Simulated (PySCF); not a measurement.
## Electronic structure of C₆H₇FSi (SMILES FC=C1C=C[SiH2]C=C1) in real space

The calculation's input:

```
{"job": {"kind": "nmr", "xc": "PBE0", "basis": "pcSseg-1"}, "charge": 0, "multiplicity": 1}
F      3.245981     0.810400     0.246410
C      2.378053    -0.198126     0.426468
C      1.060146    -0.079006     0.187305
C      0.234376    -1.253463     0.423969
C     -1.085903    -1.323637     0.242030
Si    -2.090837     0.135857    -0.365772
C     -0.757853     1.434503    -0.563877
C      0.524899     1.187779    -0.288398
H      2.872418    -1.091954     0.778834
H      0.786266    -2.118616     0.778343
H     -1.577815    -2.262616     0.457529
H     -2.748834    -0.164243    -1.645221
H     -3.097431     0.541622     0.625527
H     -1.019368     2.424967    -0.911575
H      1.271487     1.964522    -0.413483
```

Command:

```sh
OMP_NUM_THREADS=1 python probes_run.py task.json out
```

Geometry: GFN2-xTB.

All numbers below come from PBE0/pcSseg-1, SCF density, gas phase, non-relativistic (PySCF 2.14.0).

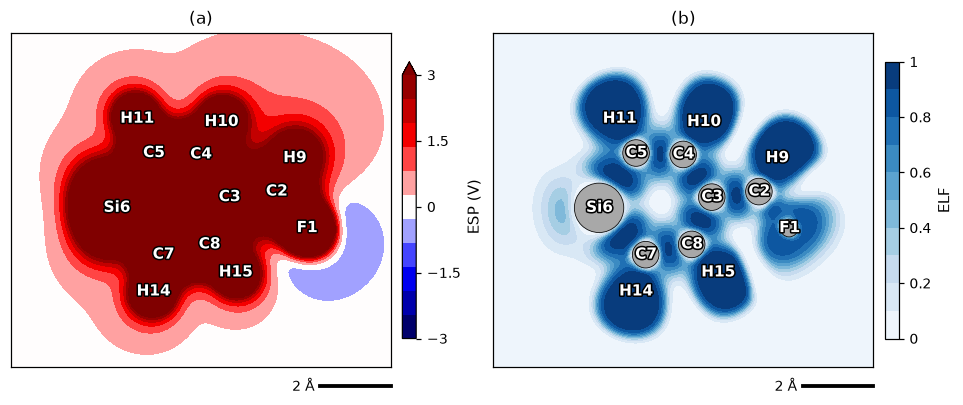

Figure 1. (a) molecular electrostatic potential; (b) ELF on the plane of atoms C4, C3 and C8. Grey discs cover the atomic cores in the ELF map.

Question: Describe what can be read from this map.

Answer: The section cuts through F, C, Si and H sites. C–C (1.33 Å): the ELF peaks at about 0.90 between the atoms (a multiple bond). C–F (1.34 Å): the ELF peaks at about 0.85 between the atoms: a polar covalent bond. C–Si (1.87 Å): the ELF peaks at about 0.95 between the atoms (a covalent bond). C–H (1.08 Å): the ELF climbs to about 1 towards the hydrogen, as it does in any bond to H (an ordinary covalent bond to hydrogen). C–C (1.46 Å): the ELF peaks at about 0.95 between the atoms, as expected for a covalent bond. The ELF also peaks beside F1, away from the bonds: lone-pair regions. In this plane, outside the dense part of the molecule, the potential is most negative (−0.6 V) near F1.

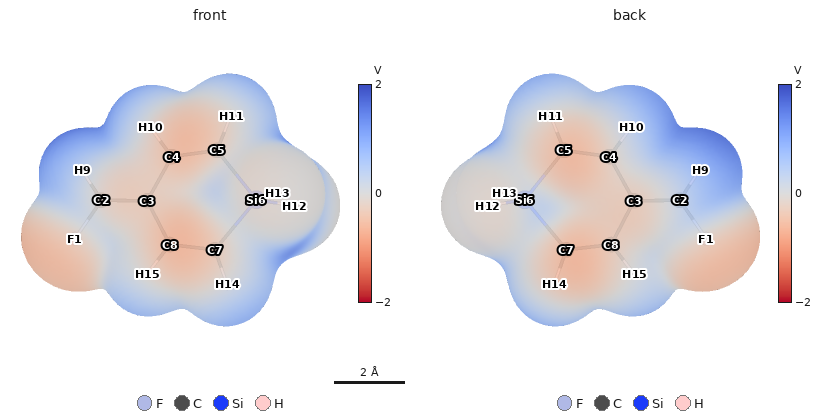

Figure 2. The molecular electrostatic potential painted on the density surface at 0.002 e/bohr³, seen from the front and from behind; the colour scale runs from red (negative) to blue (positive).

Question: Describe the electrostatic potential map.

Answer: The most negative region (about −0.6 V) lies over the π face of C4, C5, C7 and C8, the most positive (about +1.5 V) over H9.

Time and hardware: the PBE0/pcSseg-1 NMR shielding run behind this (15 atoms in its input) needed 56 s of wall time on one thread of Arm Neoverse N1, with a peak memory of 0.81 GiB. The host was shared, so the time is rough.
